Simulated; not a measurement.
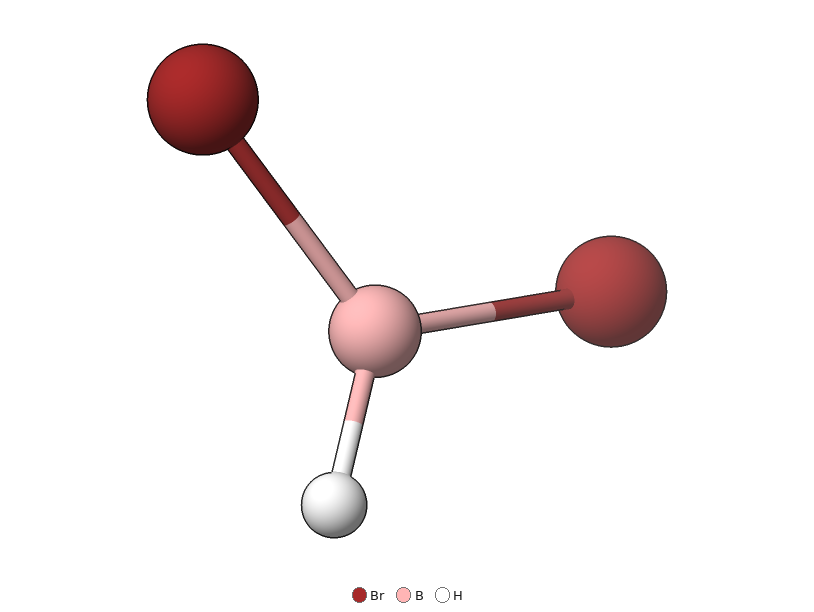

(Drawn from a calculation with the program.)

The picture shows a molecular structure as a ball-and-stick model.

The species has charge +1 and is a spin doublet. Geometry: the geometry of the neutral molecule.

Q: What is the molecular formula?

A: BBr₂H⁺, 4 atoms: 1 boron, 2 bromine and 1 hydrogen.

Q: How many bonds of each kind are drawn?

A: 2 B–Br, 1 B–H. Sticks follow a distance rule.

Cost: the PBE-D4/def2-TZVPP run behind this (4 atoms in its input) took 7 s (wall time) on 4 threads of Arm Neoverse V1. The host was shared, and the program was a development build.
